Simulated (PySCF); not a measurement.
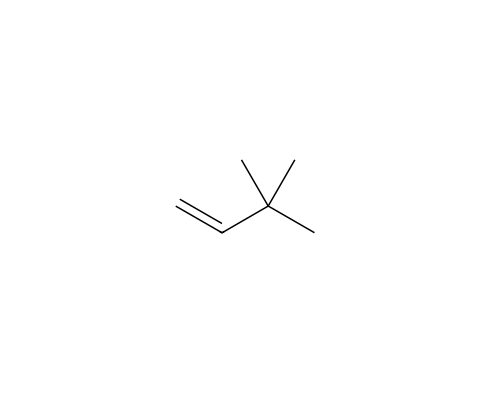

Simulated data, not a measurement (program: PySCF).

2D structure.

Question: Write the SMILES.

Answer: C=CC(C)(C)C

Question: What is the molecular formula?

Answer: C6H12.

The PBE0-D3(BJ)/def2-SVP geometry optimisation behind this (18 atoms in its input) took 78 s of wall time on one thread (processor not recorded).
